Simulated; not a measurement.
## CaTiO3 (model cell, started as cubic perovskite with Ti in the octahedra): following an unstable mode

Wanted: the energy along a soft mode of CaTiO3 (model cell, started as cubic perovskite with Ti in the octahedra) and the structure at the end.

Main program and level: unnamed code; DFT PBEsol, scalar-relativistic, plane waves, PAW; PAW set soft_1.

## (1) Starting point

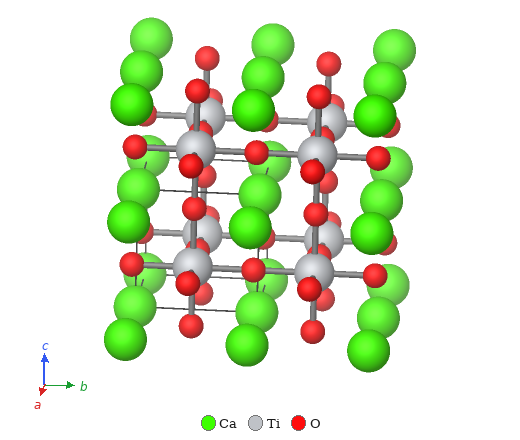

The starting structure, seen slightly off an axis (calcium green, titanium light grey, oxygen red). 2×2×2 cells are drawn. Some periodic images of atoms are drawn too.

## (2) Response at finite wavevector

The cell comes from relaxations at this level that are not shown. Stability and thermal properties need the whole zone. Linear response on a 4×4×4 q mesh gives force constants as far as a supercell of that size would, and the tensors from the zone-centre run are typed in so that the long-range dipole term is interpolated apart.

Contents of input.yaml:

```yaml
crystal:
  lattice:
    - [3.8414739575, 0.0, 0.0]
    - [0.0, 3.8414739575, 0.0]
    - [0.0, 0.0, 3.8414739575]
  atoms:
    - { symbol: Ca, position: [0.0, 0.0, 0.0] }
    - { symbol: Ti, position: [0.5, 0.5, 0.5] }
    - { symbol: O, position: [0.5, 0.5, 0.0] }
    - { symbol: O, position: [0.5, 0.0, 0.5] }
    - { symbol: O, position: [0.0, 0.5, 0.5] }
kpoints:
  mp_grid: { grid: [8, 8, 8] }
hamiltonian:
  xc: pbesol
  pseudopotentials: { kind: paw, paw: { folder: soft_1 }, xc_functional: pbe }
scf:
  occupations: { method: fixed }
output:
  eigenvalues: true
phonons:
  method: dfpt
  qmesh: [4, 4, 4]
  temperatures: { t_max: 1000, t_step: 50 }
  qpath:
    path:
      - [[0.0, 0.0, 0.0], [0.0, 0.5, 0.0], [0.5, 0.5, 0.0], [0.0, 0.0, 0.0], [0.5, 0.5, 0.5], [0.0, 0.5, 0.0]]
      - [[0.5, 0.5, 0.5], [0.5, 0.5, 0.0]]
    npoints: 10
  non_analytic_term:
    high_frequency_dielectric_tensor: [[6.2775, 0.0, 0.0], [0.0, 6.2775, 0.0], [0.0, 0.0, 6.2775]]
    born_effective_charges:
      - { species: Ca, tensor: [[2.5789, 0.0, 0.0], [0.0, 2.5789, 0.0], [0.0, 0.0, 2.5789]] }
      - { species: Ti, tensor: [[7.2581, 0.0, 0.0], [0.0, 7.2581, 0.0], [0.0, 0.0, 7.2581]] }
      - { species: O, tensor: [[-2.0228, 0.0, 0.0], [0.0, -2.0228, 0.0], [0.0, 0.0, -5.7914]] }
      - { species: O, tensor: [[-2.0228, 0.0, 0.0], [0.0, -5.7914, 0.0], [0.0, 0.0, -2.0228]] }
      - { species: O, tensor: [[-5.7914, 0.0, 0.0], [0.0, -2.0228, 0.0], [0.0, 0.0, -2.0228]] }
    source: "zone-centre run at this cell"
```

Launch:

```sh
dft run input.yaml --threads 8 --pin off --max-ram 16384MiB --backend cpu --events-out ev --progress --plain --runs-dir out
```

Numbers of over 12 decimals in the logs are rounded to 6 here.

Output:

```text
Engine: dft, x86_64-unknown-linux-gnu
Pseudopotentials: kind: paw
Pseudopotential: Ca, paw, valence charge 10, recommended cutoff 420 eV (normal), soft_1/Ca.paw
Pseudopotential: Ti, paw, valence charge 12, recommended cutoff 420 eV (normal), soft_1/Ti.paw
Pseudopotential: O, paw, valence charge 6, recommended cutoff 420 eV (normal), soft_1/O.paw
Functional definition: PBEsol
  exchange = pbesol_x
  correlation = pbesol_c
Crystal: 5 atoms, lattice volume = 56.688 Å³
Basis set: ecut = 420 eV, 1141 PW (Γ), exchange–correlation on 54×54×54 points (8 copies of the dense FFT grid, shifted against one another)
Bands: 25, of which v1, the nominal top of the filled ones, is band 20 counted from 1 (19 counted from 0)
Symmetry: 48 space group operations
k-points: 35 of 512
Non-local potential: Ca, projectors of the file, l = 0: 3, l = 1: 2, l = 2: 2
Non-local potential: Ti, projectors of the file, l = 0: 3, l = 1: 2, l = 2: 3, l = 3: 1
Non-local potential: O, projectors of the file, l = 0: 2, l = 1: 2, l = 2: 1
PAW form: soft (Blöchl's): semilocal exchange-correlation on the pseudo side does not see the compensation charge
PAW frozen core: Ca, regenerated for the run's functional, and the local potential with it (the file was generated under x = pbe(κ = 0.804, μ = 0.219515), c = pbe(β = 0.066725))
PAW frozen core: Ti, regenerated for the run's functional, and the local potential with it (the file was generated under x = pbe(κ = 0.804, μ = 0.219515), c = pbe(β = 0.066725))
PAW frozen core: O, regenerated for the run's functional, and the local potential with it (the file was generated under x = pbe(κ = 0.804, μ = 0.219515), c = pbe(β = 0.066725))
PAW one-centre angular grid: Ca, 110 points (default); XC on 64 Gauss nodes
PAW one-centre angular grid: Ti, 590 points (default); XC on 64 Gauss nodes
PAW one-centre angular grid: O, 110 points (default); XC on 64 Gauss nodes
Initial density: superposition of atomic densities (chi_scale 0.1, normalization cell, long waves kept (reshape's long-wave potential 0.00 eV rms))
Initial wavefunctions: pseudopotential atomic-orbital guess
Functional: x = pbesol(κ = 0.804, μ = 0.123457), c = pbesol(β = 0.046)
SCF iter   1: F=—  HF=-5958.733941 eV  |F-HF|=—  |Δ(HF+E_count)|=         —  Δρ=5.74e-2  dr2=1.53e0  ethr=3.10e-3  ⟨swp⟩=4.8  Hψ=3505  notcnv=0  defer=59
preconditioner: auto → Resta (q_TF=auto, 2.574 Å⁻¹)  ε∞=5.0  [insulator: Δε(μ)=1.828 eV  Ē_g=13.510 eV  n_scr=18 (ndim 8)  ℏωp=27.0 eV  f_vac=0.000  ε∞_Penn≈5.0]
SCF iter   2: F=—  HF=-5958.437704 eV  |F-HF|=—  |Δ(HF+E_count)|=   2.96e-1  Δρ=2.77e-2  dr2=3.86e-1  ethr=3.10e-3  ⟨swp⟩=2.4  Hψ=1815  notcnv=0  defer=62
SCF iter   3: F=—  HF=-5958.419901 eV  |F-HF|=—  |Δ(HF+E_count)|=   1.78e-2  Δρ=1.45e-2  dr2=8.88e-2  ethr=9.66e-4  ⟨swp⟩=2.8  Hψ=2009  notcnv=0  defer=74
SCF iter   4: F=—  HF=-5958.412486 eV  |F-HF|=—  |Δ(HF+E_count)|=   7.41e-3  Δρ=6.57e-3  dr2=2.25e-2  ethr=2.22e-4  ⟨swp⟩=2.8  Hψ=1382  notcnv=0  defer=81
SCF iter   5: F=—  HF=-5958.411603 eV  |F-HF|=—  |Δ(HF+E_count)|=   8.83e-4  Δρ=1.96e-3  dr2=1.87e-3  ethr=5.61e-5  ⟨swp⟩=2.5  Hψ=1253  notcnv=0  defer=92
SCF iter   6: F=—  HF=-5958.412073 eV  |F-HF|=—  |Δ(HF+E_count)|=   4.70e-4  Δρ=4.26e-4  dr2=1.00e-4  ethr=4.66e-6  ⟨swp⟩=2.1  Hψ=1270  notcnv=0  defer=95
SCF iter   7: F=—  HF=-5958.412151 eV  |F-HF|=—  |Δ(HF+E_count)|=   7.79e-5  Δρ=7.31e-5  dr2=3.31e-6  ethr=2.51e-7  ⟨swp⟩=2.2  Hψ=1253  notcnv=0  defer=58
SCF iter   8: F=—  HF=-5958.412150 eV  |F-HF|=—  |Δ(HF+E_count)|=   1.59e-6  Δρ=1.11e-5  dr2=6.82e-8  ethr=8.26e-9  ⟨swp⟩=2.3  Hψ=1394  notcnv=0  defer=53
SCF iter   9: F=—  HF=-5958.412150 eV  |F-HF|=—  |Δ(HF+E_count)|=   2.95e-8  Δρ=1.52e-6  dr2=1.03e-9  ethr=1.71e-10  ⟨swp⟩=2.1  Hψ=1320  notcnv=0  defer=53
SCF iter  10: F=—  HF=-5958.412150 eV  |F-HF|=—  |Δ(HF+E_count)|=  1.99e-10  Δρ=2.05e-7  dr2=1.56e-11  ethr=2.57e-12  ⟨swp⟩=2.0  Hψ=1252  notcnv=0  defer=53
SCF iter  11: F=-5958.412150 eV  HF=-5958.412150 eV  |F-HF|=9.09e-13  |Δ(HF+E_count)|=  2.73e-12  Δρ=2.96e-8  dr2=5.50e-13  ethr=1.00e-12  ⟨swp⟩=11.0  Hψ=5211  notcnv=0
SCF 1 converged in 11 iterations: F = -5958.412150 eV  dr2 = 5.50e-13
  greatest PAW one-centre occupation: 0.998 electrons in one spin orbital (limit 2), on the Ti atom at site 1 (counted from 0), in its partial waves of l = 0
NSCF: frozen V_eff on 35 k-points
NSCF: frozen V_eff on 125 k-points
DFPT response loops at q = (0, 0, 0) (fractional): preconditioner auto → none (the input reference at scf.mixing.eps_inf says where Resta's filter doesn't serve); β = 0.50; Broyden in place of MSR1
NSCF: frozen V_eff on 400 k-points
DFPT response loops at q = (0, 0, 0.25) (fractional): preconditioner auto → Resta (q_TF=auto, 2.574 Å⁻¹)  ε∞=5.6 (no band partly filled); β = 1.00, the filter's whole step (`scf.mixing.beta` (0.50) is not read by the response loops at its default; to damp them type it under 1.00, their step now; it binds the ground state too); Broyden in place of MSR1
NSCF: frozen V_eff on 250 k-points
DFPT response loops at q = (0, 0, -0.5) (fractional): mixed as the last ones told, above
NSCF: frozen V_eff on 640 k-points
DFPT response loops at q = (0, 0.25, 0.25) (fractional): mixed as the last ones told, above
NSCF: frozen V_eff on 400 k-points
DFPT response loops at q = (0, 0.25, -0.5) (fractional): mixed as the last ones told, above
NSCF: frozen V_eff on 250 k-points
DFPT response loops at q = (0, -0.5, -0.5) (fractional): mixed as the last ones told, above
NSCF: frozen V_eff on 1024 k-points
DFPT response loops at q = (0.25, 0.25, 0.25) (fractional): mixed as the last ones told, above
NSCF: frozen V_eff on 640 k-points
DFPT response loops at q = (0.25, 0.25, -0.5) (fractional): mixed as the last ones told, above
NSCF: frozen V_eff on 400 k-points
DFPT response loops at q = (0.25, -0.5, -0.5) (fractional): mixed as the last ones told, above
NSCF: frozen V_eff on 250 k-points
DFPT response loops at q = (-0.5, -0.5, -0.5) (fractional): mixed as the last ones told, above
SCF converged after 11 iterations
Free energy (F): -5958.412150 eV
Harris-Foulkes:  -5958.412150 eV  (|F-HF|=9.09e-13)
Internal energy: -5958.412150 eV  (E = F + TS)
E sigma→0 (E₀):  -5958.412150 eV
Fermi energy:    9.386389 eV
--- Per-component energies (eV) ---
  E_band       = -275.863639
  E_kinetic    = 1039.873223
  E_local      = -2489.271646  (includes V_loc(G=0)·N_el)
  E_nonlocal   = 307.181632
  E_hartree    = 908.755889
  E_xc         = -456.940023
  E_vxc        = -579.173273  (∫ρ·V_xc dr)
  E_paw        = -2329.262140  (= ΣΔE_a)
  E_vpaw       = -371.987595  (= ΣTr[D̂ρ^β])
  E_aug_tail   = 0.002268  (compensation charges beyond the density's cutoff)
  E_ewald      = -2939.115396
  E_core_change = 0.364043  (= ΣΔE_core)
  E_smearing   = -0.000000  (= −TS)
  E_closure    = 0.000000  (closes the sum)
  Σ components = -5958.412150   (vs F -5958.412150, Δ=0.00e0)
--- Band table (eV; the first three rows and the last of 35) ---
  k-point 0: bands = [... 16 lower, 8.1539, 8.9513, 8.9513, 8.9513, 11.2801, 11.2801, 11.2801, 13.9229, ... 1 higher]
  k-point 1: bands = [... 16 lower, 8.0114, 8.4216, 8.8591, 8.8591, 11.3086, 11.6650, 11.6650, 14.0163, ... 1 higher]
  k-point 2: bands = [... 16 lower, 7.4610, 7.7002, 8.7453, 8.7453, 11.3800, 12.4422, 12.4422, 14.0695, ... 1 higher]
  k-point 34: bands = [... 16 lower, 4.9663, 9.3864, 9.3864, 9.3864, 14.0947, 14.0947, 14.0947, 15.1710, ... 1 higher]
--- Phonons (Γ-DFPT): 4 representative perturbations + reference (Σ response iterations 12) ---
  ASR residual: 1.943e-4 → 0.000e0 eV/Å²; symmetrization residual: 7.045e-6 eV/Å²
  ASR residual per site (eV/Å²): 3.82e-6 4.64e-5 1.94e-4 1.94e-4 1.94e-4
  Γ frequencies (cm⁻¹): -141.97 -141.97 -141.97 0.00 0.00 0.00 148.06 148.06 148.06 173.81 173.81 173.81 586.30 586.30 586.30
--- Phonons (arbitrary-q DFPT): 10 irreducible q on the 4×4×4 mesh ---
  q = [0.0000, 0.0000, 0.0000] (star 1, of the zone-centre solve; hermiticity 8.98e-7, symmetrization 3.28e-13): -141.97 -141.97 -141.97 -0.00 0.00 0.00 148.06 148.06 148.06 173.81 173.81 173.81 586.30 586.30 586.30
  q = [0.0000, 0.0000, 0.2500] (star 6, 9 solved perturbations in 1560 linear systems a pass and spin channel, the states on 200 of 512 k-point pairs; hermiticity 2.28e-7, symmetrization 2.71e-14): -95.31 -95.31 76.49 76.49 155.24 155.78 155.78 184.58 212.08 222.30 222.30 472.48 576.51 576.51 825.60
  q = [0.0000, 0.0000, -0.5000] (star 3, 9 solved perturbations in 975 linear systems a pass and spin channel, the states on 125 of 512 k-point pairs; hermiticity 1.88e-7, symmetrization 4.87e-14): 42.80 42.80 84.76 84.76 130.29 130.29 199.94 209.55 262.42 284.13 284.13 528.77 564.88 564.88 809.91
  q = [0.0000, 0.2500, 0.2500] (star 12, 9 solved perturbations in 2460 linear systems a pass and spin channel, the states on 320 of 512 k-point pairs; hermiticity 2.65e-7, symmetrization 2.22e-14): -94.76 -44.92 50.53 102.77 131.36 181.70 200.25 204.37 229.48 319.08 363.47 469.44 566.43 590.84 845.96
  q = [0.0000, 0.2500, -0.5000] (star 12, 15 solved perturbations on 200 of 512 k-point pairs; hermiticity 1.98e-7, symmetrization 1.13e-14): -100.51 53.58 61.25 68.49 127.01 192.08 210.00 238.33 282.13 384.66 386.74 515.98 554.35 582.38 841.31
  q = [0.0000, -0.5000, -0.5000] (star 3, 9 solved perturbations in 975 linear systems a pass and spin channel, the states on 125 of 512 k-point pairs; hermiticity 2.09e-7, symmetrization 1.40e-13): -197.19 18.64 18.64 75.84 127.31 234.04 234.04 280.00 280.00 437.67 494.95 494.95 541.60 573.82 853.36
  q = [0.2500, 0.2500, 0.2500] (star 8, 4 solved perturbations in 1376 linear systems a pass and spin channel, the states on 512 of 512 k-point pairs; hermiticity 2.25e-7, symmetrization 1.01e-13): -79.91 -79.91 -68.89 74.73 74.73 88.46 297.31 302.15 302.15 365.43 365.43 465.27 578.80 578.80 865.14
  q = [0.2500, 0.2500, -0.5000] (star 12, 9 solved perturbations in 2460 linear systems a pass and spin channel, the states on 320 of 512 k-point pairs; hermiticity 1.80e-7, symmetrization 8.72e-14): -120.98 -86.01 -59.07 68.00 73.21 96.69 298.48 311.83 374.85 382.28 404.39 501.23 565.38 571.97 865.87
  q = [0.2500, -0.5000, -0.5000] (star 6, 9 solved perturbations in 1560 linear systems a pass and spin channel, the states on 200 of 512 k-point pairs; hermiticity 1.97e-7, symmetrization 1.16e-14): -202.71 -107.94 -107.94 86.42 86.42 87.78 316.39 371.35 371.35 430.78 477.34 477.34 554.70 560.09 876.20
  q = [-0.5000, -0.5000, -0.5000] (star 1, 4 solved perturbations in 350 linear systems a pass and spin channel, the states on 125 of 512 k-point pairs; hermiticity 9.27e-8, symmetrization 7.98e-14): -208.25 -208.25 -208.25 94.87 94.87 94.87 423.85 423.85 423.85 445.77 445.77 445.77 544.91 544.91 888.63
  sum rule: each row above includes the acoustic sum rule's correction from the zone centre's row sums; it moved no ω² by more than (1.82 cm⁻¹)²
  mesh force constants: q→R imaginary residual 1.40e-18; ASR residual 1.943e-4 → 0.000e0 eV/Å²; symmetrization residual 1.776e-14 eV/Å²
  interpolated dispersion: 63 rows × 15 modes
  density of states and harmonic sums: on the 16×16×16 q-mesh, interpolated from the force constants of a 4×4×4 supercell (with the dipole–dipole term of supplied tensors)
  largest difference from the sums on the solved wave vectors: F 6.61e-2 eV, S 9.08e-5 and C_V 2.45e-5 eV/K
  zero-point energy: 0.272969 eV/cell   skipped modes (ω ≤ 0): 315, of them read as no rigid motion or as one in doubt: 312 (1.870e0 modes/cell left out, lowest -208.25 cm⁻¹)   left out of the sums: 1.25e-1 of the cell's modes: C_V's classical limit lies that fraction below 3 k_B per atom; for a crystal, a wire or a layer, F and S can be off by more, and a phonons.interpolated_qmesh denser along its periods is the remedy for the sampling
```

It took 6.2 min on 8 threads of Intel Xeon at 2.70GHz, shared host; peak memory 2.1 GiB; 39 min of CPU time.

Numbers from this step:

| Property | Result |
| --- | --- |
| gap on the k-mesh | 1.894 eV |
| volume per atom | 11.34 Å³ |
| sum-rule residual before enforcement | 1.94e-4 eV/Å² |
| lowest frequency on the path | -208.2 cm⁻¹ |
| point group | m-3m |
| highest frequency on the path or at a solved wavevector | 888.6 cm⁻¹ |
| highest optical mode at the zone centre (no LO-TO term) | 586.3 cm⁻¹ |
| lowest optical zone-centre mode | -142.0 cm⁻¹ |
| lowest mode on the q mesh (acoustic modes at Γ apart) | -208.2 cm⁻¹ |

Frequencies (cm⁻¹) solved at each irreducible wavevector; negative means imaginary. Frequencies by wavevector, by row:

```
q in reciprocal lattice units  star  mode 1  mode 2  mode 3  mode 4  mode 13  mode 14  mode 15
                        0 0 0     1    -142    -142    -142       0    586.3    586.3    586.3
                     0 0 0.25     6   -95.3   -95.3    76.5    76.5    576.5    576.5    825.6
                     0 0 -0.5     3    42.8    42.8    84.8    84.8    564.9    564.9    809.9
                  0 0.25 0.25    12   -94.8   -44.9    50.5   102.8    566.4    590.8      846
                  0 0.25 -0.5    12  -100.5    53.6    61.2    68.5    554.4    582.4    841.3
                  0 -0.5 -0.5     3  -197.2    18.6    18.6    75.8    541.6    573.8    853.4
               0.25 0.25 0.25     8   -79.9   -79.9   -68.9    74.7    578.8    578.8    865.1
               0.25 0.25 -0.5    12    -121     -86   -59.1      68    565.4      572    865.9
               0.25 -0.5 -0.5     6  -202.7  -107.9  -107.9    86.4    554.7    560.1    876.2
               -0.5 -0.5 -0.5     1  -208.2  -208.2  -208.2    94.9    544.9    544.9    888.6
```

Interpolated from a 4×4×4 q mesh, with the LO-TO term (at Γ the limit along the path; where Γ stands inside the path, tables give the limit on arrival). Phonon branches along the path, in cm⁻¹:

```
    point  branch 1  branch 2  branch 3  branch 4  branch 12  branch 13  branch 14  branch 15
        Γ      -142      -142         0         0        429        586        586        830
        X        43        43        85        85        529        565        565        810
        M      -197        19        19        76        495        542        574        853
        Γ      -142      -142         0         0        429        586        586        830
        R      -208      -208      -208        95        446        545        545        889
        X        43        43        85        85        529        565        565        810
jump to R      -208      -208      -208        95        446        545        545        889
        M      -197        19        19        76        495        542        574        853
```

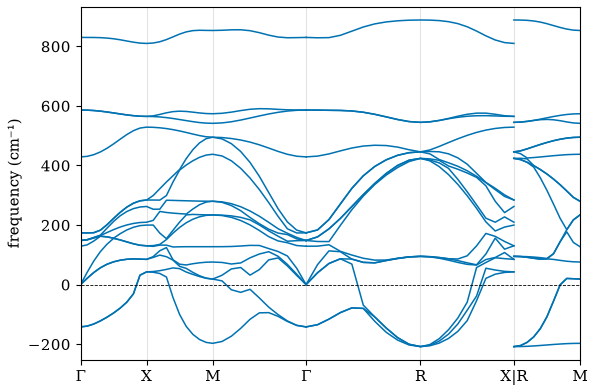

Phonon branches along the path.

Symmetry leaves 10 wavevectors to solve. The lowest mode among them, the acoustic zeros apart, lies at q = (-0.5, -0.5, -0.5) and is imaginary, 208.2i cm⁻¹, so the energy falls along it.

## (3) The mode frozen in, largest atomic shift 0 Å

The mode followed lies at q = (-0.5, -0.5, -0.5) with frequency 208.2i cm⁻¹ and is 3-fold degenerate, the softest among the wavevectors solved. At small amplitude the distorted cell has space group no. 167 by a symmetry search on the positions. The undistorted cell that holds it gives the zero of energy on the same k mesh.

System of this step: CaTiO3 (model cell, started as cubic perovskite with Ti in the octahedra). The structure is cubic, space group Pm-3m (No. 221). Conventional cell: a = 3.841 Å, b = 3.841 Å, c = 3.841 Å, α = 90.00°, β = 90.00°, γ = 90.00°. Nearest to Ca lie 12 O at 2.72 Å. Nearest to Ti lie 6 O at 1.92 Å. Nearest to O lie 2 Ti at 1.92 Å and 4 Ca at 2.72 Å. Farther neighbours and most contacts between anions are not listed.

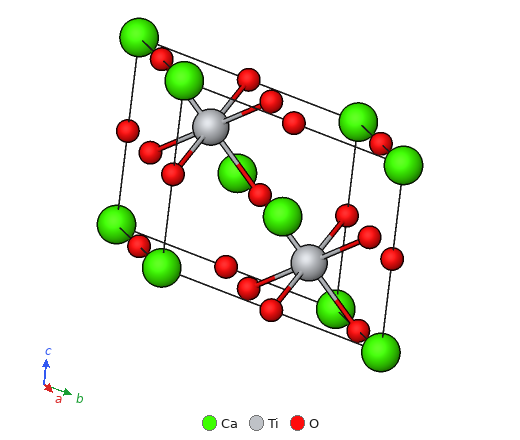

The cell of this step (calcium green, titanium light grey, oxygen red). Some periodic images of atoms are drawn too.

Contents of input.yaml:

```yaml
crystal:
  lattice:
    - [3.8414739575, 3.8414739575, 0.0]
    - [3.8414739575, 0.0, 3.8414739575]
    - [3.8414739575, 0.0, -3.8414739575]
  atoms:
    - { symbol: Ca, position: [0.0, 0.5, 0.5] }
    - { symbol: Ca, position: [0.0, 0.0, 0.0] }
    - { symbol: Ti, position: [0.5, 0.25, 0.75] }
    - { symbol: Ti, position: [0.5, 0.75, 0.25] }
    - { symbol: O, position: [0.5, 0.5, 0.5] }
    - { symbol: O, position: [0.5, 0.0, 0.0] }
    - { symbol: O, position: [0.0, 0.5, 0.0] }
    - { symbol: O, position: [0.0, 0.0, 0.5] }
    - { symbol: O, position: [0.5, 0.0, 0.5] }
    - { symbol: O, position: [0.5, 0.5, 0.0] }
kpoints:
  mp_grid: { grid: [8, 8, 8] }
hamiltonian:
  xc: pbesol
  pseudopotentials: { kind: paw, paw: { folder: soft_1 }, xc_functional: pbe }
scf:
  occupations: { method: gaussian, width: 0.02 }
output:
  forces: true
  stress: true
  eigenvalues: true
```

Output:

```text
[...]
Crystal: 10 atoms, lattice volume = 113.377 Å³
Basis set: ecut = 420 eV, 2229 PW (Γ), exchange–correlation on 80×80×80 points (8 copies of the dense FFT grid, shifted against one another)
Bands: 50, of which v1, the nominal top of the filled ones, is band 40 counted from 1 (39 counted from 0)
Symmetry: 96 space group operations
[...]
k-points: 29 of 512
[...]
k-point 0: bands = [... 36 lower, 8.9512, 9.3863, 9.3863, 9.3863, 11.2801, 11.2801, 11.2801, 13.9229, ... 5 higher]
  k-point 1: bands = [... 36 lower, 8.7957, 9.2609, 9.2609, 9.3335, 11.4518, 11.4987, 11.4987, 13.9769, ... 5 higher]
  k-point 2: bands = [... 36 lower, 8.4949, 8.9524, 8.9524, 9.1861, 11.8513, 11.9572, 11.9572, 13.6968, ... 5 higher]
  k-point 28: bands = [... 36 lower, 8.0497, 8.0497, 8.6718, 8.6718, 12.5265, 12.5265, 13.4046, 13.4046, ... 5 higher]
[key lines of the parts left out:]
SCF converged after 8 iterations
Free energy (F): -11916.824371 eV
Fermi energy:    10.333217 eV
P = ⅓ Tr σ = -0.0050 GPa (-0.050 kbar)
```

Wall time 2.8 s (8 threads); peak memory 0.66 GiB.

This step gave:

| Quantity | Value |
| --- | --- |
| pressure | -0.004983 GPa |
| energy from the undistorted cell | 0 meV/atom |

At this level the gap is 1.89 eV on the k-mesh of the self-consistent run, which can miss the band edges.

(Continued in part 2 of 3.)

[Logs are printed without paths, hosts, clocks, repeated set-up lines and the standing remarks that a program may print on its own settings, such as how far it seeks lower states.]

[Hosts, paths, dates, database ids (printed as entryN), source tags and the programs' standing remarks are cut or masked in the printed files.]
